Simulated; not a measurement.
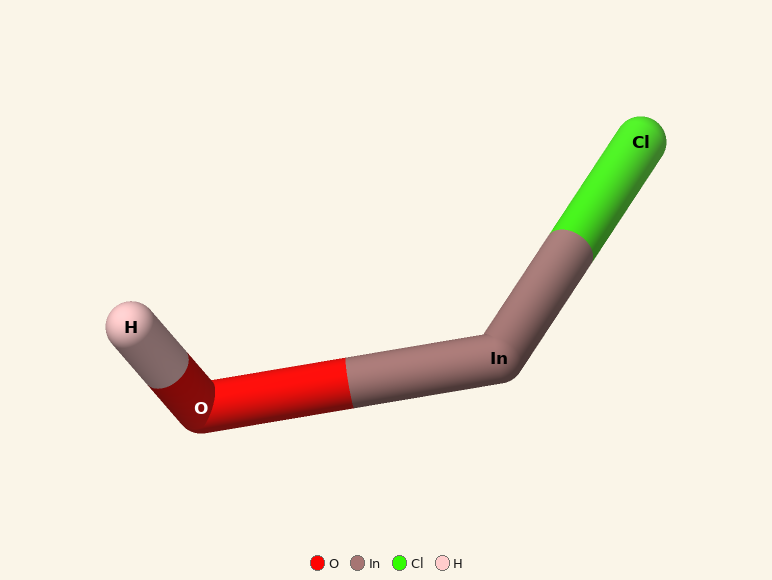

(Drawn from a calculation with the program.)

Starting geometry of the run.

Input file:

```yaml
crystal:
  periodic: [false, false, false]
  atoms:
    - {symbol: O, position_ang: [-0.978985, 0.722722, -0.669195]}
    - {symbol: In, position_ang: [0.911993, 0.640349, -0.024666]}
    - {symbol: Cl, position_ang: [1.411368, 1.832473, 1.958218]}
    - {symbol: H, position_ang: [-1.440293, -0.090717, -0.435499]}
basis:
  gaussian: {orbitals: def2-TZVP}
magnetization: {spin_polarized: true, initial_magnetization: 1}
hamiltonian: {xc: pbe0, dispersion: d4}
relax: {f_tol: 0.005, max_steps: 200, constraints: [{sites: [3, 0, 1, 2]}]}
```

Output:

```
Error: invalid value for `relax.constraints`: every degree of freedom is frozen — there is nothing to relax (a `cell:` block would make this a fixed-fractional-coordinate cell relaxation)
```

The program refused the input.

Cost: the run behind this (4 atoms in its input) lasted 0.05 s of wall time on 4 threads (processor not recorded). The program was a development build.
